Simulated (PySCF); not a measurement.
```xyz
2
charge 0, multiplicity 2
C     0.6353   -0.0063   -0.0048
F    -0.6298    0.0089   -0.0235
```

Describe the molecule in this file.

The molecule is CF. This geometry has C∞v symmetry. It is an open-shell species.

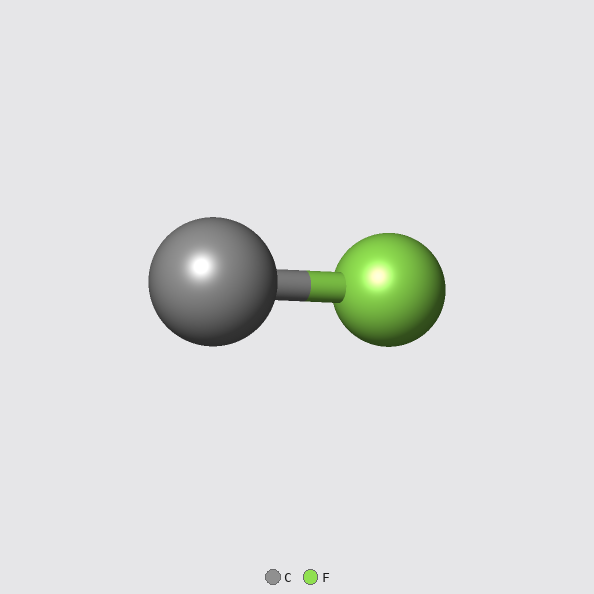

Simulated data, not a measurement (program: PySCF).

The PySCF run behind this (2 atoms in its input) took 3.4 s on one thread (processor not recorded).
